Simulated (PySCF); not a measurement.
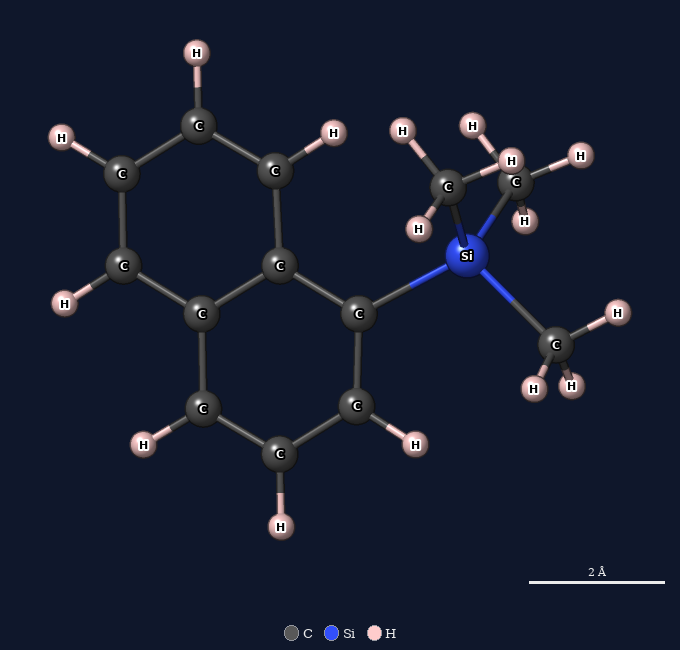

*The input geometry (ball-and-stick view, seen at a tilt).*

Bond lengths as drawn: C–C 1.37 to 1.42 Å, C–H 1.08 to 1.09 Å and C–Si 1.91 Å.

## Run report: C13H16Si, NMR shielding calculation

C13H16Si, SMILES C[Si](C)(C)c1cccc2ccccc12, computed with GIAO KT3/6-31G* NMR shielding, non-relativistic, gas phase (PySCF 2.14.0).

The geometry comes from this level: GFN2-xTB. Figures and captions count atoms from 1; the log counts them from 0 in places.

Input file
```
{"job": {"xc": "KT3", "basis": "6-31G*", "kind": "nmr", "pop": false}, "charge": 0, "multiplicity": 1}
C     -2.224008    -1.043918     1.305815
Si    -1.790611    -0.320386    -0.409963
C     -1.719958    -1.689699    -1.742337
C     -3.218215     0.849931    -0.894422
C     -0.157559     0.660059    -0.347351
C     -0.180031     2.005373    -0.635611
C      0.975182     2.797449    -0.612161
C      2.180625     2.240980    -0.294801
C      2.269038     0.867626     0.010330
C      3.506267     0.275156     0.340461
C      3.592142    -1.055069     0.635985
C      2.436289    -1.848763     0.612704
C      1.224787    -1.300422     0.296153
C      1.092834     0.068807    -0.015231
H     -3.207003    -1.505585     1.289218
H     -1.515602    -1.796920     1.634753
H     -2.241131    -0.264620     2.062190
H     -1.454431    -1.275279    -2.710569
H     -2.687541    -2.171942    -1.846906
H     -0.993741    -2.462143    -1.512134
H     -4.156879     0.305603    -0.934219
H     -3.061362     1.294762    -1.872172
H     -3.341994     1.654724    -0.176475
H     -1.115400     2.479241    -0.890469
H      0.901349     3.849894    -0.847190
H      3.080584     2.839596    -0.272616
H      4.388671     0.899894     0.354229
H      4.542772    -1.502237     0.887833
H      2.511670    -2.900880     0.847843
H      0.345234    -1.922669     0.282283
```

The first line tells a small driver script what to run in PySCF; the rest is the geometry in Å.

Run as:
```bash
OMP_NUM_THREADS=1 python <driver script> task.json out
```

Log
```
coarse grid: 25664 points
cycle   1  E = -805.2810418504  dE =  1.704e+00  |g| = 8.378e-01  |ddm| = 5.549e+00
cycle   2  E = -805.1491503476  dE =  1.319e-01  |g| = 1.074e+00  |ddm| = 2.234e+00
cycle   3  E = -805.4815795485  dE = -3.324e-01  |g| = 9.441e-02  |ddm| = 1.355e+00
cycle   4  E = -805.4824489126  dE = -8.694e-04  |g| = 7.634e-02  |ddm| = 2.047e-01
cycle   5  E = -805.4840971712  dE = -1.648e-03  |g| = 2.105e-02  |ddm| = 1.076e-01
cycle   6  E = -805.4842151004  dE = -1.179e-04  |g| = 7.143e-03  |ddm| = 3.174e-02
cycle   7  E = -805.4842268612  dE = -1.176e-05  |g| = 2.938e-03  |ddm| = 1.035e-02
cycle   8  E = -805.4842294196  dE = -2.558e-06  |g| = 5.395e-04  |ddm| = 4.106e-03
final grid: 243584 points
cycle   9  E = -805.2208530829  dE = -2.195e-04  |g| = 3.003e-03  |ddm| = 1.060e-01
cycle  10  E = -805.2208482733  dE =  4.810e-06  |g| = 5.046e-03  |ddm| = 1.112e-02
cycle  11  E = -805.2208552578  dE = -6.984e-06  |g| = 1.347e-03  |ddm| = 7.084e-03
cycle  12  E = -805.2208557111  dE = -4.533e-07  |g| = 5.942e-04  |ddm| = 2.258e-03
cycle  13  E = -805.2208558118  dE = -1.007e-07  |g| = 1.712e-04  |ddm| = 8.904e-04
cycle  14  E = -805.2208558191  dE = -7.309e-09  |g| = 7.136e-05  |ddm| = 2.704e-04
cycle  15  E = -805.2208558206  dE = -1.439e-09  |g| = 1.737e-05  |ddm| = 1.056e-04
cycle  16  E = -805.2208558206  dE = -7.549e-11  |g| = 5.349e-06  |ddm| = 2.486e-05
```

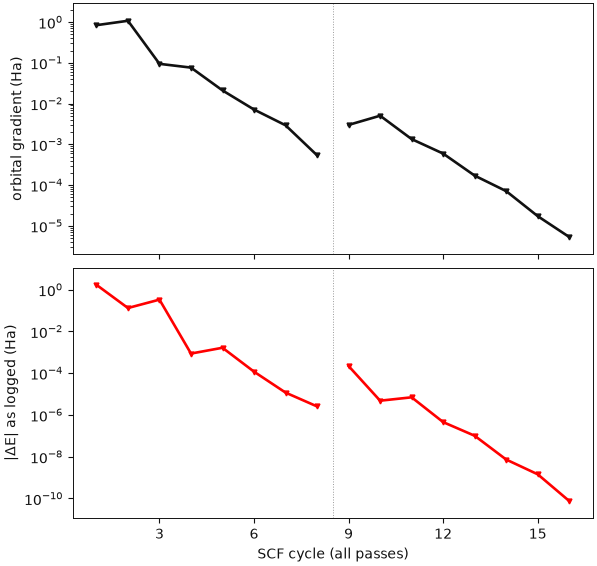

*Convergence of the self-consistent field: orbital gradient and size of the energy change against the SCF cycle. The dotted line marks the change from a coarse to the final integration grid.*

The first 8 cycles use a coarse grid, the final grid takes over at cycle 9, and the field converges after 16 cycles in all.

```
converged SCF energy = -805.2208558206

GIAO shielding tensors (ppm)
atom      isotropic    diamagn.    paramagn.     s11        s22        s33       span
  0 C      191.032     254.864     -63.832    186.998    189.599    196.497      9.499
  1 Si     402.369     884.758    -482.389    388.674    405.034    413.398     24.724
  2 C      191.019     254.186     -63.166    186.987    189.595    196.477      9.489
  3 C      193.178     253.028     -59.851    190.334    192.109    197.089      6.755
  4 C       73.110     264.148    -191.039      6.950     31.022    181.357    174.407
  5 C       75.982     261.104    -185.123    -15.361     67.474    175.833    191.193
  6 C       84.056     257.526    -173.470     -1.368     74.064    179.472    180.840
  7 C       78.098     259.563    -181.465     -1.915     70.625    165.584    167.499
  8 C       78.149     252.283    -174.134     15.827     19.706    198.915    183.089
  9 C       79.185     258.523    -179.339     -0.448     72.352    165.650    166.098
 10 C       83.506     255.537    -172.031     -1.251     71.314    180.454    181.705
 11 C       83.628     258.122    -174.494     -2.349     73.496    179.738    182.087
 12 C       79.603     268.161    -188.558     -1.980     72.443    168.347    170.326
 13 C       73.734     257.314    -183.580     11.995     15.909    193.298    181.303
 14 H       32.259      31.479       0.780     27.819     29.834     39.122     11.303
 15 H       31.841      34.638      -2.797     25.944     31.381     38.197     12.253
 16 H       32.260      33.703      -1.443     28.660     30.297     37.823      9.164
 17 H       32.260      32.816      -0.556     28.658     30.293     37.827      9.169
 18 H       32.257      31.050       1.207     27.823     29.831     39.117     11.295
 19 H       31.841      34.020      -2.179     25.940     31.385     38.199     12.258
 20 H       32.363      30.511       1.853     27.675     30.545     38.870     11.196
 21 H       32.111      32.116      -0.004     28.171     29.769     38.394     10.223
 22 H       32.110      32.496      -0.386     28.165     29.770     38.395     10.230
 23 H       25.092      35.245     -10.154     18.577     24.707     31.992     13.415
 24 H       25.295      28.838      -3.543     20.498     26.893     28.495      7.998
 25 H       25.025      28.822      -3.797     20.028     26.150     28.896      8.868
 26 H       25.018      28.192      -3.174     19.931     26.164     28.957      9.026
 27 H       25.247      26.336      -1.089     20.667     27.076     27.998      7.331
 28 H       25.238      30.913      -5.675     20.357     26.264     29.093      8.736
 29 H       24.595      40.074     -15.479     18.530     23.430     31.825     13.296
```

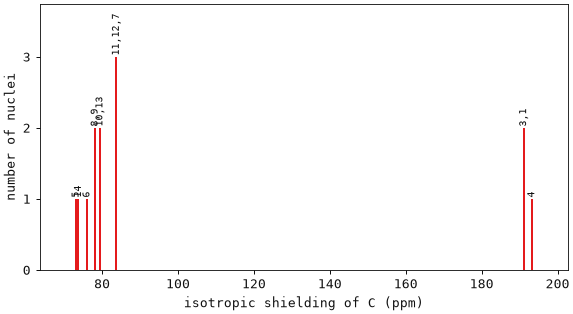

*Isotropic shieldings of the carbon nuclei in this fixed geometry, labelled by atom number; shielding grows to the right, so chemical shift grows to the left.*

The least shielded is C5 (73.1 ppm), the most shielded C4 (193.2 ppm).

Summary

```json
{"quantity": "outcome", "value": "converged"}
{"quantity": "total energy", "value": "−805.220856 hartree"}
{"quantity": "HOMO", "value": "−5.13 eV"}
{"quantity": "LUMO", "value": "−1.64 eV"}
{"quantity": "dipole moment", "value": "0.07 D"}
{"quantity": "isotropic shielding, C", "value": "73.1 to 193.2 ppm"}
{"quantity": "isotropic shielding, Si", "value": "402.4 ppm"}
{"quantity": "isotropic shielding, H", "value": "24.6 to 32.4 ppm"}
{"quantity": "hardware", "value": "1 CPU thread, shared host"}
{"quantity": "wall time", "value": "2 min"}
{"quantity": "peak memory", "value": "1 GiB"}
```

Hardware used: one thread of AMD EPYC 7B13. The machine was shared with other jobs.
